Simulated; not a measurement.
Molecular dynamics of C3H11NO2Si (part 1 of 2)

The run: molecular dynamics of C3H11NO2Si. Method and program: RKS r2SCAN-D4/STO-3G.

One setting was made poor on purpose. It belongs to a series of runs on one base structure; here: dynamics from the last frame of an earlier run. Figures and captions count atoms from 1; the log counts them from 0 in places.

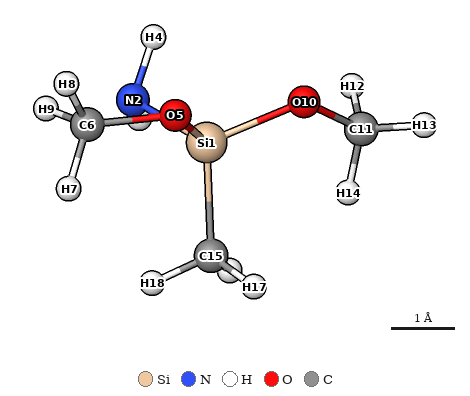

**Figure 1.** The structure as given in the input (ball-and-stick view, seen at an oblique angle; atoms are numbered from 1 in the order of the input).

## Input
```yaml
crystal:
  periodic: [false, false, false]
  atoms:
    - { symbol: Si, position_ang: [-0.011342, -0.132828, -0.321322] }
    - { symbol: "N", position_ang: [0.314807, -0.393902, 1.384088] }
    - { symbol: H, position_ang: [-0.521993, -0.631462, 1.962607] }
    - { symbol: H, position_ang: [0.441668, 0.59293, 1.788639] }
    - { symbol: O, position_ang: [1.480433, 0.008111, -1.04359] }
    - { symbol: C, position_ang: [2.447735, -0.957322, -0.594536] }
    - { symbol: H, position_ang: [2.388892, -1.931866, -1.134676] }
    - { symbol: H, position_ang: [3.474559, -0.590529, -0.770336] }
    - { symbol: H, position_ang: [2.401082, -1.222113, 0.510819] }
    - { symbol: O, position_ang: [-0.661947, 1.344933, -0.845653] }
    - { symbol: C, position_ang: [-2.105923, 1.49125, -0.685708] }
    - { symbol: H, position_ang: [-2.314973, 1.880195, 0.395681] }
    - { symbol: H, position_ang: [-2.441233, 2.185136, -1.462289] }
    - { symbol: H, position_ang: [-2.624625, 0.533323, -0.783403] }
    - { symbol: C, position_ang: [-1.100726, -1.549628, -0.849129] }
    - { symbol: H, position_ang: [-2.038669, -1.624679, -0.340068] }
    - { symbol: H, position_ang: [-1.311547, -1.474986, -1.90697] }
    - { symbol: H, position_ang: [-0.592342, -2.466192, -0.707527] }
basis:
  gaussian: { orbitals: STO-3G }
hamiltonian:
  xc: r2scan
  dispersion: d4
md:
  timestep: 2.5
  n_steps: 40
  ensemble: nvt_langevin
  temperature: 1000.0
  initial_velocities: maxwell_boltzmann
  seed: 22638
  friction: 0.01
```

Command:
```bash
dft run input.yaml --threads 1 --pin off --max-ram 2048MiB --backend cpu --events-out ev --progress --plain --runs-dir out
```

## Output
```
Engine: dft, x86_64-unknown-linux-gnu
Functional definition: r2SCAN
  parameter k0 = 0.174
  parameter k1 = 0.065
  parameter a1 = 4.9479
  exchange = r2scan_x(k0 = k0, k1 = k1, a1 = a1)
  correlation = r2scan_c
744 factors; integrals over basis functions are off by at most 1.2e-5 eV
mean field evaluation 1: about -16539.4096 eV, gradient 3.3e1 eV
mean field evaluation 2: about -16537.7715 eV, gradient 4.1e1 eV
mean field evaluation 4: about -16542.7237 eV, gradient 1.7e0 eV
mean field evaluation 8: about -16542.5709 eV, gradient 9.9e-2 eV
mean field -16542.57089529 eV, -607.9282674448 hartree, gradient 8.7e-5 eV, S^2 0.000000; 0 other end points of the search recorded, 0 dependent functions left out
the calculation of the forces begins
reference -16542.57090323 eV, -607.9282677362 hartree; 33, 33 occupied and 17, 17 virtual orbitals, 744 factors
md step     0: t =     0.00 fs  T =   944.4 K  F+E_penalty+E_count = -16542.68285010 eV  E_kin = 2.197420 eV  (24 SCF iters)
these checks for a lower state are left out or cut short: starts, cluster_reference, orbital_swaps, neighbouring_geometries, increment
744 factors; integrals over basis functions are off by at most 1.4e-5 eV
mean field evaluation 16: about -16541.3794 eV, gradient 6.9e0 eV
mean field -16541.46000033 eV, -607.8874428079 hartree, gradient 1.8e-5 eV, S^2 0.000000; 0 other end points of the search recorded, 0 dependent functions left out
[... from here on the field's lines of each further geometry are left out, up to the last ...]
md step     1: t =     2.50 fs  T =   716.8 K  F+E_penalty+E_count = -16541.57250102 eV  E_kin = 1.667688 eV  (25 SCF iters, 7 dispersion substeps)
md step     2: t =     5.00 fs  T =   672.3 K  F+E_penalty+E_count = -16541.43420324 eV  E_kin = 1.564218 eV  (24 SCF iters, 7 dispersion substeps)
md step     3: t =     7.50 fs  T =   857.0 K  F+E_penalty+E_count = -16540.88686530 eV  E_kin = 1.993910 eV  (25 SCF iters, 7 dispersion substeps)
md step     4: t =    10.00 fs  T =   951.3 K  F+E_penalty+E_count = -16539.76170725 eV  E_kin = 2.213414 eV  (27 SCF iters, 7 dispersion substeps)
md step     5: t =    12.50 fs  T =   965.5 K  F+E_penalty+E_count = -16539.77755418 eV  E_kin = 2.246369 eV  (27 SCF iters, 7 dispersion substeps)
md step     6: t =    15.00 fs  T =  1392.5 K  F+E_penalty+E_count = -16541.19234371 eV  E_kin = 3.239808 eV  (26 SCF iters, 7 dispersion substeps)
md step     7: t =    17.50 fs  T =  4453.3 K  F+E_penalty+E_count = -16535.79456679 eV  E_kin = 10.361448 eV  (32 SCF iters, 9 dispersion substeps)
md step     8: t =    20.00 fs  T = 19785.9 K  F+E_penalty+E_count = -16533.85012180 eV  E_kin = 46.035424 eV  (82 SCF iters, 25 dispersion substeps)
md step     9: t =    22.50 fs  T = 18434.5 K  F+E_penalty+E_count = -16532.58510850 eV  E_kin = 42.891166 eV  (38 SCF iters, 47 dispersion substeps)
md step    10: t =    25.00 fs  T = 17931.9 K  F+E_penalty+E_count = -16533.16050371 eV  E_kin = 41.721751 eV  (43 SCF iters, 47 dispersion substeps)
md step    11: t =    27.50 fs  T = 17145.1 K  F+E_penalty+E_count = -16532.35233615 eV  E_kin = 39.891160 eV  (36 SCF iters, 47 dispersion substeps)
md step    12: t =    30.00 fs  T = 16496.5 K  F+E_penalty+E_count = -16532.27407670 eV  E_kin = 38.382048 eV  (36 SCF iters, 47 dispersion substeps)
md step    13: t =    32.50 fs  T = 15527.4 K  F+E_penalty+E_count = -16531.91909410 eV  E_kin = 36.127299 eV  (37 SCF iters, 47 dispersion substeps)
md step    14: t =    35.00 fs  T = 14923.8 K  F+E_penalty+E_count = -16532.03750698 eV  E_kin = 34.722897 eV  (183 SCF iters, 47 dispersion substeps)
md step    15: t =    37.50 fs  T = 14358.6 K  F+E_penalty+E_count = -16532.47635202 eV  E_kin = 33.407884 eV  (36 SCF iters, 47 dispersion substeps)
md step    16: t =    40.00 fs  T = 13526.9 K  F+E_penalty+E_count = -16531.87033126 eV  E_kin = 31.472694 eV  (35 SCF iters, 47 dispersion substeps)
md step    17: t =    42.50 fs  T = 13055.7 K  F+E_penalty+E_count = -16532.32999723 eV  E_kin = 30.376502 eV  (35 SCF iters, 47 dispersion substeps)
md step    18: t =    45.00 fs  T = 12308.4 K  F+E_penalty+E_count = -16532.23917522 eV  E_kin = 28.637824 eV  (34 SCF iters, 47 dispersion substeps)
md step    19: t =    47.50 fs  T = 12050.6 K  F+E_penalty+E_count = -16532.39452874 eV  E_kin = 28.037820 eV  (35 SCF iters, 47 dispersion substeps)
md step    20: t =    50.00 fs  T = 11638.9 K  F+E_penalty+E_count = -16532.10144484 eV  E_kin = 27.079942 eV  (35 SCF iters, 47 dispersion substeps)
md step    21: t =    52.50 fs  T = 11305.5 K  F+E_penalty+E_count = -16532.63224045 eV  E_kin = 26.304318 eV  (34 SCF iters, 47 dispersion substeps)
md step    22: t =    55.00 fs  T = 11032.1 K  F+E_penalty+E_count = -16533.11793391 eV  E_kin = 25.668237 eV  (32 SCF iters, 47 dispersion substeps)
md step    23: t =    57.50 fs  T = 10739.4 K  F+E_penalty+E_count = -16533.05800614 eV  E_kin = 24.987163 eV  (34 SCF iters, 47 dispersion substeps)
md step    24: t =    60.00 fs  T = 10403.7 K  F+E_penalty+E_count = -16533.20069653 eV  E_kin = 24.206192 eV  (34 SCF iters, 47 dispersion substeps)
md step    25: t =    62.50 fs  T =  9968.6 K  F+E_penalty+E_count = -16533.14057386 eV  E_kin = 23.193858 eV  (34 SCF iters, 47 dispersion substeps)
md step    26: t =    65.00 fs  T =  9515.0 K  F+E_penalty+E_count = -16532.62424973 eV  E_kin = 22.138261 eV  (33 SCF iters, 47 dispersion substeps)
md step    27: t =    67.50 fs  T =  8959.4 K  F+E_penalty+E_count = -16532.55882827 eV  E_kin = 20.845697 eV  (33 SCF iters, 47 dispersion substeps)
md step    28: t =    70.00 fs  T =  8483.0 K  F+E_penalty+E_count = -16532.42803324 eV  E_kin = 19.737337 eV  (33 SCF iters, 47 dispersion substeps)
md step    29: t =    72.50 fs  T =  8200.3 K  F+E_penalty+E_count = -16533.52430186 eV  E_kin = 19.079439 eV  (32 SCF iters, 47 dispersion substeps)
md step    30: t =    75.00 fs  T =  8005.3 K  F+E_penalty+E_count = -16533.09290194 eV  E_kin = 18.625769 eV  (29 SCF iters, 47 dispersion substeps)
md step    31: t =    77.50 fs  T =  7901.9 K  F+E_penalty+E_count = -16531.66772331 eV  E_kin = 18.385211 eV  (38 SCF iters, 47 dispersion substeps)
md step    32: t =    80.00 fs  T =  7699.3 K  F+E_penalty+E_count = -16530.79267089 eV  E_kin = 17.913813 eV  (33 SCF iters, 47 dispersion substeps)
md step    33: t =    82.50 fs  T =  8031.6 K  F+E_penalty+E_count = -16532.58825404 eV  E_kin = 18.687040 eV  (33 SCF iters, 43 dispersion substeps)
md step    34: t =    85.00 fs  T =  8628.5 K  F+E_penalty+E_count = -16527.77371913 eV  E_kin = 20.075728 eV  (38 SCF iters, 43 dispersion substeps)
md step    35: t =    87.50 fs  T = 18502.1 K  F+E_penalty+E_count = -16523.40427939 eV  E_kin = 43.048534 eV  (58 SCF iters, 43 dispersion substeps)
md step    36: t =    90.00 fs  T = 15754.7 K  F+E_penalty+E_count = -16518.83125077 eV  E_kin = 36.656258 eV  (94 SCF iters, 43 dispersion substeps)
md step    37: t =    92.50 fs  T = 14686.4 K  F+E_penalty+E_count = -16518.86181949 eV  E_kin = 34.170545 eV  (115 SCF iters, 43 dispersion substeps)
md step    38: t =    95.00 fs  T = 13749.9 K  F+E_penalty+E_count = -16517.55616753 eV  E_kin = 31.991556 eV  (58 SCF iters, 43 dispersion substeps)
md step    39: t =    97.50 fs  T = 13199.6 K  F+E_penalty+E_count = -16516.88526197 eV  E_kin = 30.711196 eV  (65 SCF iters, 43 dispersion substeps)
the calculation of the forces begins
reference -16516.50036890 eV, -606.9701932711 hartree; 33, 33 occupied and 17, 17 virtual orbitals, 732 factors
732 factors; integrals over basis functions are off by at most 3.1e-5 eV
mean field evaluation 416: about -16516.3472 eV, gradient 3.0e0 eV
mean field evaluation 448: about -16516.3279 eV, gradient 1.6e0 eV
mean field evaluation 480: about -16516.4949 eV, gradient 3.0e-1 eV
mean field evaluation 512: about -16516.4614 eV, gradient 2.0e0 eV
mean field evaluation 544: about -16516.5004 eV, gradient 1.1e-5 eV
mean field -16516.50035411 eV, -606.9701927274 hartree, gradient 1.5e-5 eV, S^2 0.000000; 6 other end points of the search recorded, 0 dependent functions left out
the calculation of the forces begins
reference -16516.50036890 eV, -606.9701932711 hartree; 33, 33 occupied and 17, 17 virtual orbitals, 732 factors
md step    40: t =   100.00 fs  T = 12485.3 K  F+E_penalty+E_count = -16516.60033700 eV  E_kin = 29.049412 eV  (654 SCF iters, 43 dispersion substeps)
```

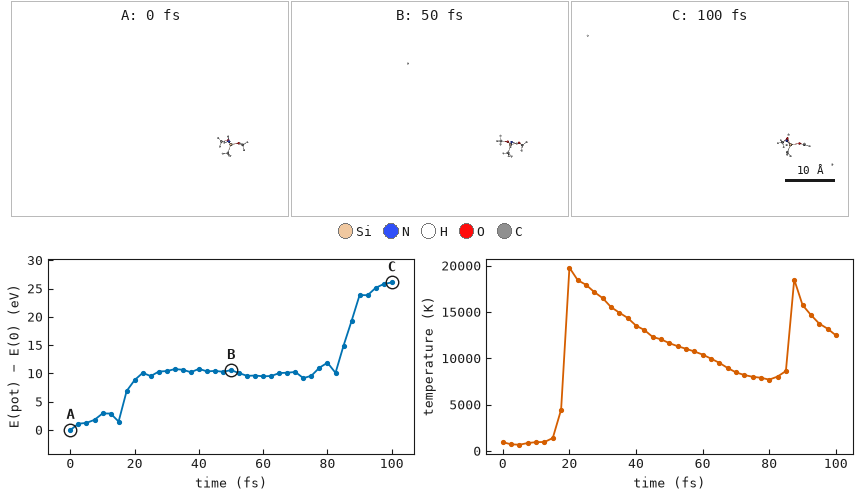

**Figure 2.** Frames of the molecular dynamics (ball-and-stick, seen at a tilt) above the curves, on which the letters mark them. The trajectory kept here has 41 frames over 100 fs. The temperature starts at 944 K, ranges from 672 to 19786 K and averages 10900 K over the second half. The potential energy ends 26.083 eV above its first value. After an unweighted best fit of the last frame on the first, the root-mean-square displacement is 12.46 Å, and H4 has moved furthest (50.02 Å).

```
Total energy: -16516.60035179 eV, -606.9738675746 hartree
Atom 0 at     0.421937    -0.280883    -0.795920 Å, force     2.851483     2.130019     0.259110 eV/Å
Atom 1 at     0.745346    -0.904648     0.701892 Å, force     5.026096    -1.255237     6.385846 eV/Å
Atom 2 at     1.427685    -4.067072     1.307240 Å, force    -0.072925     0.476444    -0.128436 eV/Å
Atom 3 at   -27.485398    33.438820    31.704789 Å, force     0.000005    -0.000009    -0.000010 eV/Å
Atom 4 at     1.855425     0.132352    -1.999723 Å, force    -3.233445     2.858852     1.567004 eV/Å
Atom 5 at     2.696330    -0.632693    -2.460166 Å, force     5.957821    -2.260150    -5.733519 eV/Å
Atom 6 at     3.258829    -1.472203    -2.016675 Å, force    -0.535064    -0.508270     1.285067 eV/Å
Atom 7 at     3.203739    -0.484430    -3.571423 Å, force    -1.879029     0.183895     2.524390 eV/Å
Atom 8 at     1.827401    -0.486982     1.361734 Å, force    -4.401297    -1.469474    -3.422088 eV/Å
Atom 9 at     0.306199     1.249320     0.092892 Å, force    -0.993899     0.498797    -1.303047 eV/Å
Atom 10 at    -1.146262     1.438375     0.005492 Å, force    -2.824817     2.998956     0.354122 eV/Å
Atom 11 at    -1.764610     0.869014     0.722084 Å, force     0.586821    -0.405791     0.570195 eV/Å
Atom 12 at    -1.524500     2.509193     0.141421 Å, force     1.546269    -0.659911     0.559501 eV/Å
Atom 13 at    -1.670147     1.235642    -0.939521 Å, force     0.700336    -0.496793    -0.683906 eV/Å
```

The r2SCAN-D4/STO-3G dynamics run behind this (18 atoms in its input) took 6.3 min (wall time) on one thread of Intel Xeon Platinum 8259CL (Skylake/Cascade Lake), with a peak memory of 0.16 GiB. The host was shared, and the program was a development build.
